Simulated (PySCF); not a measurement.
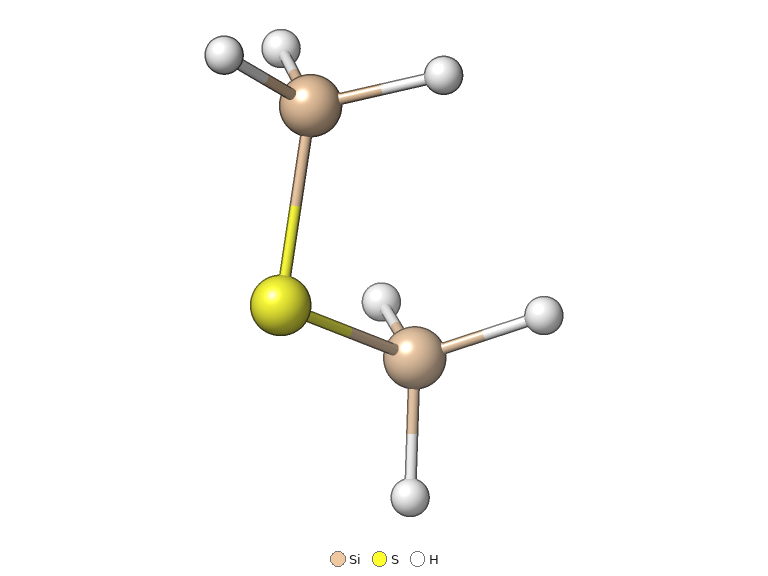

Computed geometry: PBE0-D3(BJ)/def2-SVP optimisation. No frequency run is at hand to confirm it as a minimum. Level of theory: B97-2/pcSseg-2, gas phase (PySCF 2.14.0).

Estimate the LUMO energy (Kohn–Sham orbital).

−0.32 eV.

Give the dipole moment at this level.

1.11 D.

Give the HOMO energy (Kohn–Sham orbital) at this level.

−7.30 eV.

Time and hardware: the B97-2/pcSseg-2 NMR shielding run behind this (9 atoms in its input) took 13 s on one thread of Arm Neoverse V1, with a peak memory of 0.95 GiB. The host was shared with other jobs, which can slow a run.
